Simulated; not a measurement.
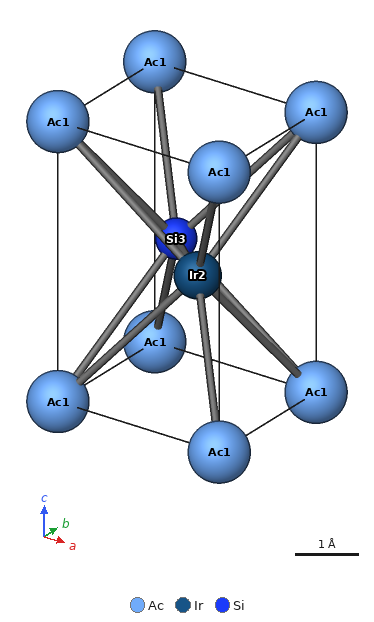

**Figure 1.** The structure as given in the input (ball-and-stick view of the cell of the calculation, seen slightly off an axis; atoms are numbered from 1 in the order of the input). Near neighbours in the crystal (not all of them lie inside the picture): Ac has 6 Ir at 3.32 Å and 6 Si at 3.32 Å; Ir has 6 Ac at 3.32 Å and 3 Si at 2.39 Å; Si has 6 Ac at 3.32 Å and 3 Ir at 2.39 Å.

## AcIrSi: single-point calculation (part 1 of 2)

AcIrSi (P-6m2, 3 atoms in the cell), computed with DFT, PBEsol, plane waves, PAW, spin-polarised.

The structure was built on a prototype by a generator; it need not be a known phase. Figures and captions count atoms from 1; the log counts them from 0 in places.

## The input
```yaml
crystal:
  lattice:
    - [4.145027446793, 0.0, 0.0]
    - [-2.072513723396, 3.589699068306, 0.0]
    - [0.0, 0.0, 4.5898264331]
  atoms:
    - { symbol: Ac, position: [0.0, 0.0, 0.0], spin: 0.2 }
    - { symbol: Ir, position: [0.6666666666667, 0.3333333333333, 0.5], spin: 0.2 }
    - { symbol: Si, position: [0.3333333333333, 0.6666666666667, 0.5], spin: 0.2 }
basis:
  ecutwfc: 600
  ecutrho_ratio: 5
kpoints:
  mp_grid: { grid: [8, 8, 8] }
hamiltonian:
  xc: pbesol
scf:
  occupations: { method: gaussian, width: 0.05 }
  n_extra_bands: 4
output:
  forces: true
  stress: true
  write_density: true
  write_potential: true
  elf: true
  volumetric_format: npy
magnetization:
  spin_polarized: true
```

Launched with:
```bash
dft run input.yaml --threads 4 --pin off --max-ram 4096MiB --backend cpu --events-out ev --progress --plain --runs-dir out
```

## Log
```
Warning: the band count 25 (scf.n_extra_bands) hosts the net moment |M| = 0.6000 μB (N_el = 42) but caps the reachable moment at 2·n_bands − N_el = 8.0000 μB, below the 26 bands that the automatic rule leaves for it — a moment growing past the seed, or the majority channel's smearing tail, pins there with fewer empty majority states than that count leaves; raise or omit scf.n_extra_bands unless the cap is intended
scf.n_extra_bands = 4 over 21 filled bands (N_el = 42.0): the run solves 25 bands
Engine: dft, aarch64-unknown-linux-gnu
Pseudopotentials: kind: paw
Pseudopotential: Ac, paw, valence charge 21, recommended cutoff 590 eV (normal), Ac.paw
Pseudopotential: Ir, paw, valence charge 17, recommended cutoff 420 eV (normal), Ir.paw
Pseudopotential: Si, paw, valence charge 4, recommended cutoff 420 eV (normal), Si.paw
Functional definition: PBEsol
  exchange = pbesol_x
  correlation = pbesol_c
Crystal: 3 atoms, lattice volume = 68.294 Å³
Basis set: ecut = 600 eV, 2269 PW (Γ), exchange–correlation on 80×80×90 points (8 copies of the dense FFT grid, shifted against one another)
Bands: 25, of which v1, the nominal top of the filled ones, is band 21 counted from 1 (20 counted from 0)
Symmetry: 12 space group operations
Space group: P-6m2 (ITA 187), of the structure as read, at distance tolerance 4.1e-5 Å
Magnetic group: BNS 187.209 (UNI 1439), of the structure as read, at distance tolerance 4.1e-5 Å
k-points: 50 of 512 (time reversal used)
Non-local potential: Ac, projectors of the file, l = 0: 3, l = 1: 3, l = 2: 3, l = 3: 3
Non-local potential: Ir, projectors of the file, l = 0: 3, l = 1: 2, l = 2: 2, l = 3: 1
Non-local potential: Si, projectors of the file, l = 0: 2, l = 1: 2, l = 2: 2
PAW form: soft (Blöchl's): semilocal exchange-correlation on the pseudo side does not see the compensation charge
PAW frozen core: Ac, regenerated for the run's functional, and the local potential with it (the file was generated under x = pbe(κ = 0.804, μ = 0.2195149727645171), c = pbe(β = 0.06672455060314922))
PAW frozen core: Ir, regenerated for the run's functional, and the local potential with it (the file was generated under x = pbe(κ = 0.804, μ = 0.2195149727645171), c = pbe(β = 0.06672455060314922))
PAW frozen core: Si, regenerated for the run's functional, and the local potential with it (the file was generated under x = pbe(κ = 0.804, μ = 0.2195149727645171), c = pbe(β = 0.06672455060314922))
PAW one-centre angular grid: Ac, 590 points (default); XC on 64 Gauss nodes
PAW one-centre angular grid: Ir, 590 points (default); XC on 64 Gauss nodes
PAW one-centre angular grid: Si, 110 points (default); XC on 64 Gauss nodes
Initial density: superposition of atomic densities (chi_scale 0.1, normalization cell, long waves kept (reshape's long-wave potential 0.00 eV rms))
Starting moments: Σ|m| = 0.6 μB on 3 of 3 sites
Initial wavefunctions: pseudopotential atomic-orbital guess
Functional: x = pbesol(κ = 0.804, μ = 0.12345679012345678), c = pbesol(β = 0.046)
SCF iter   1: F=—  HF=-28282.233638 eV  |F-HF|=—  |Δ(HF+E_count)|=         —  Δρ=5.18e-2 (↑5.18e-2 ↓4.64e-2)  dr2=1.25e1  dr2_m=1.22e-2  M=0.181 μB ∫|m|=0.181 μB  β_m=0.30  ethr=3.10e-3  ⟨swp⟩=11.2  Hψ=15187  notcnv=0
Mixer restart at iter 1: flushing history
preconditioner: auto → Kerker (q_TF=auto, 2.516 Å⁻¹)  [metal: Δε(μ)=0.012 eV  Ē_g=8.412 eV  σ=0.050 eV  W_gap=0.14  n_scr=20 (ndim 8)  ℏωp=21.1 eV  f_vac=0.000  D(μ)=4.24/eV (n_scr^D=52)]
spin=Collinear: Kerker preconditioning applied to the charge; magnetization (m = ρ↑ − ρ↓) channel mixes plain (no charge-response kernel on spin).
SCF iter   2: F=—  HF=-28280.976957 eV  |F-HF|=—  |Δ(HF+E_count)|=    1.26e0  Δρ=2.75e-2 (↑2.75e-2 ↓2.36e-2)  dr2=3.52e0  dr2_m=7.30e-3  M=0.142 μB ∫|m|=0.143 μB  β_m=0.46  ethr=3.10e-3  ⟨swp⟩=3.6  Hψ=5656  notcnv=0  defer=14
SCF iter   3: F=—  HF=-28280.727493 eV  |F-HF|=—  |Δ(HF+E_count)|=   2.49e-1  Δρ=7.49e-3 (↑6.18e-3 ↓7.49e-3)  dr2=1.51e-1  dr2_m=2.64e-3  M=0.026 μB ∫|m|=0.028 μB  β_m=0.73  ethr=3.10e-3  ⟨swp⟩=5.8  Hψ=6362  notcnv=0  defer=15
SCF iter   4: F=—  HF=-28281.315397 eV  |F-HF|=—  |Δ(HF+E_count)|=   5.88e-1  Δρ=2.62e-3 (↑2.62e-3 ↓2.36e-3)  dr2=2.95e-2  dr2_m=9.78e-5  M=-0.001 μB ∫|m|=0.005 μB  β_m=0.85  ethr=3.60e-4  ⟨swp⟩=3.8  Hψ=5625  notcnv=0  defer=16
SCF iter   5: F=—  HF=-28281.321973 eV  |F-HF|=—  |Δ(HF+E_count)|=   6.58e-3  Δρ=1.05e-3 (↑9.92e-4 ↓1.05e-3)  dr2=7.02e-3  dr2_m=3.02e-6  M=0.002 μB ∫|m|=0.002 μB  β_m=0.93  ethr=7.03e-5  ⟨swp⟩=2.0  Hψ=3003  notcnv=0  defer=16
SCF iter   6: F=—  HF=-28281.320355 eV  |F-HF|=—  |Δ(HF+E_count)|=   1.62e-3  Δρ=4.96e-4 (↑4.96e-4 ↓3.63e-4)  dr2=8.60e-4  dr2_m=7.50e-6  M=0.002 μB ∫|m|=0.002 μB  β_m=0.96  ethr=1.67e-5  ⟨swp⟩=2.0  Hψ=3287  notcnv=0  defer=16
SCF iter   7: F=—  HF=-28281.320743 eV  |F-HF|=—  |Δ(HF+E_count)|=   3.89e-4  Δρ=1.13e-4 (↑1.12e-4 ↓1.13e-4)  dr2=3.43e-5  dr2_m=2.01e-7  M=0.000 μB ∫|m|=0.001 μB  β_m=0.98  ethr=2.05e-6  ⟨swp⟩=2.0  Hψ=3294  notcnv=0  defer=16
SCF iter   8: F=—  HF=-28281.320742 eV  |F-HF|=—  |Δ(HF+E_count)|=   1.15e-6  Δρ=2.97e-5 (↑2.97e-5 ↓2.60e-5)  dr2=4.14e-6  dr2_m=3.58e-8  M=0.000 μB ∫|m|=0.000 μB  β_m=0.99  ethr=8.16e-8  ⟨swp⟩=2.1  Hψ=3633  notcnv=0  defer=16
SCF iter   9: F=—  HF=-28281.320741 eV  |F-HF|=—  |Δ(HF+E_count)|=   8.76e-7  Δρ=1.22e-5 (↑1.22e-5 ↓9.25e-6)  dr2=6.71e-7  dr2_m=3.47e-9  M=0.000 μB ∫|m|=0.000 μB  β_m=1.00  ethr=9.85e-9  ⟨swp⟩=2.0  Hψ=3503  notcnv=0  defer=16
SCF iter  10: F=—  HF=-28281.320741 eV  |F-HF|=—  |Δ(HF+E_count)|=   1.54e-7  Δρ=1.56e-6 (↑1.50e-6 ↓1.56e-6)  dr2=1.01e-8  dr2_m=1.84e-11  M=0.000 μB ∫|m|=0.000 μB  β_m=1.00  ethr=1.60e-9  ⟨swp⟩=2.0  Hψ=3265  notcnv=0  defer=16
SCF iter  11: F=-28281.320741 eV  HF=-28281.320741 eV  |F-HF|=4.44e-9  |Δ(HF+E_count)|=  5.42e-10  Δρ=1.01e-6 (↑1.01e-6 ↓9.89e-7)  dr2=5.31e-9  dr2_m=8.04e-13  M=-0.000 μB ∫|m|=0.000 μB  ethr=2.41e-11  ⟨swp⟩=10.5  Hψ=19476  notcnv=0
SCF 1 converged in 11 iterations: F = -28281.320741 eV  dr2 = 5.31e-9
  greatest PAW one-centre occupation: 1.000 electrons in one spin orbital (limit 2), on the Ir atom at site 1 (counted from 0), in its partial waves of l = 0
```

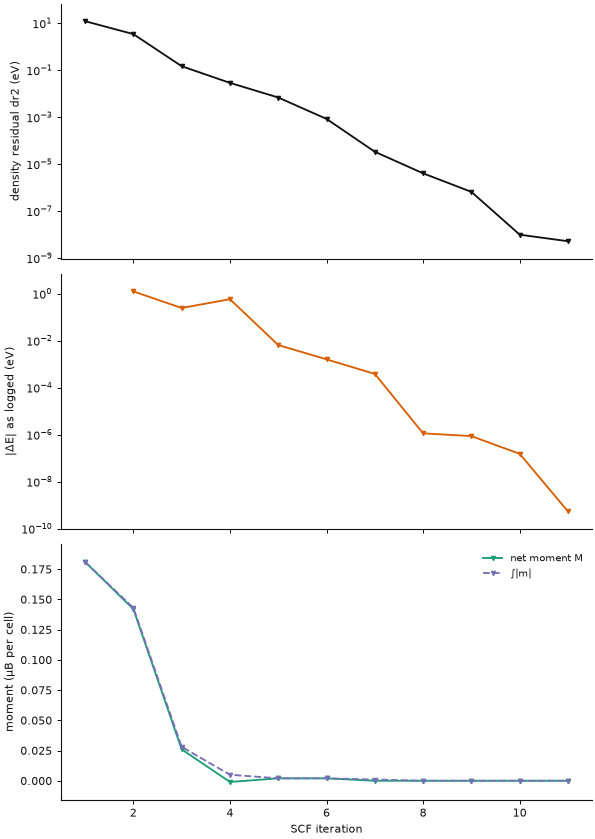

**Figure 2.** Convergence of the self-consistent field: density residual dr2, size of the energy change and magnetic moment against the SCF iteration. The residual falls at every step. The net moment goes from 0.2 to 0.0 μB per cell, and ∫|m| falls to zero.

```
WARN: the starting moments were not kept: the SCF closed with an absolute magnetisation of 1.4e-6 μB, where they sum to 0.6 μB in size (3 sites). That is at most 0.1 of that sum. Measured as dr2_m measures the in/out step, that magnetisation stands 1.3e-13 eV from none, at or under the dr2_threshold of 1.0e-7 eV: it is no larger than a step whose dr2_m would equal this threshold. The system may hold no moment; this SCF shows only that its start led to no more than that. To try another start: raise the starting moments (crystal.atoms[].spin, magnetization.per_species, magnetization.initial_magnetization, or on a non-collinear deck that types none of these the spinor_matrix: blocks that start its atoms; where the total moment is fixed, keep their sum and leave initial_magnetization as it is; typed ones take the place of any that the run laid by itself, positive ones on a crystal's lanthanoids without a Hubbard term where scf.initial_density.shell_occupations: [] is typed) or, if the notice of its spin-set hold's release reads "site moments contracting" or "site moments show no strong build", lengthen the hold (scf.mixing.spin_hold: { on: { confirm: 4 } }). Each may lead to a state that holds a moment. A second SCF, from the converged charge density, with the starting moments and any scf.initial_density.shell_occupations laid on it anew, would have followed, and was not run: the deck does not ask for one (magnetization.retry_lost_moments is false, the default). To let it run, set magnetization.retry_lost_moments: true and run the deck again, where that key's refused combinations let it; where memory then withholds it, that run's warning says so.
SCF converged after 11 iterations
Magnetization: -0.0000 μB (21.0000 up, 21.0000 down)
Absolute magnetization: 0.0000 μB (∫|ρ↑−ρ↓|, with the PAW one-centre terms)
Spin contamination: 0.0000 ħ² per cell (⟨S²⟩ above its minimum at these occupations)
Per-site moments (μB) at R_I (Å): [(-4.480489923569937e-8, 1.3677165685083466), (1.188347986223472e-7, 0.9871672437842172), (1.1486820611919383e-7, 0.9871672437842172)]
Free energy (F): -28281.320741 eV
Harris-Foulkes:  -28281.320741 eV  (|F-HF|=4.44e-9)
Internal energy: -28281.318622 eV  (E = F + TS)
E sigma→0 (E₀):  -28281.319682 eV
Entropy (-TS):   -0.002119 eV (-0.706 meV/atom)
Fermi energy:    15.315554 eV
--- Per-component energies (eV) ---
  E_band       = -778.506095
  E_kinetic    = 1064.599873
  E_local      = -4925.703312  (includes V_loc(G=0)·N_el)
  E_nonlocal   = 737.559265
  E_hartree    = 1796.405788
  E_xc         = -936.567228
  E_vxc        = -572.434931  (∫ρ·V_xc dr)
  E_paw        = -21067.267375  (= ΣΔE_a)
  E_vpaw       = -675.336305  (= ΣTr[D̂ρ^β])
  E_aug_tail   = 0.000658  (compensation charges beyond the density's cutoff)
  E_ewald      = -4950.880945
  E_core_change = 0.534654  (= ΣΔE_core)
  E_smearing   = -0.002119  (= −TS)
  E_closure    = 0.000000  (closes the sum)
  Σ components = -28281.320741   (vs F -28281.320741, Δ=0.00e0)
--- Forces (eV/Å), atoms counted from 1 ---
  atom   1  Ac     0.00000000    -0.00000000     0.00000000
  atom   2  Ir    -0.00000000    -0.00000000     0.00000000
  atom   3  Si    -0.00000000     0.00000000    -0.00000000
  max |Σ_I F_I| component: 4.07e-16 eV/Å
--- Stress (GPa, compression-positive) ---
        0.024467      -0.000000       0.000000
       -0.000000       0.024467       0.000000
        0.000000       0.000000      -0.014247
  P = ⅓ Tr σ = 0.0116 GPa (0.116 kbar)
--- Band table (eV; the first three rows and the last of 100) ---
  k-point 0 ↑: bands = ["-76.2669", "-58.4448", "-58.4448", "-58.3964", "-58.3964", "-58.3905", "-33.2262", "-33.2262", "-33.0375", "-19.3710", "0.7967", "1.0963", "1.0963", "5.6041", "11.0823", "11.0823", "11.6619", "12.9977", "12.9977", "14.8868", "15.7447", "16.4369", "16.4369", "18.7726", "19.1277"]
```

Cost: the run behind this (3 atoms in its input) took 15 s on 4 threads of Arm Neoverse V1, with a peak memory of 0.66 GiB. The machine was shared, and the program was a development build.
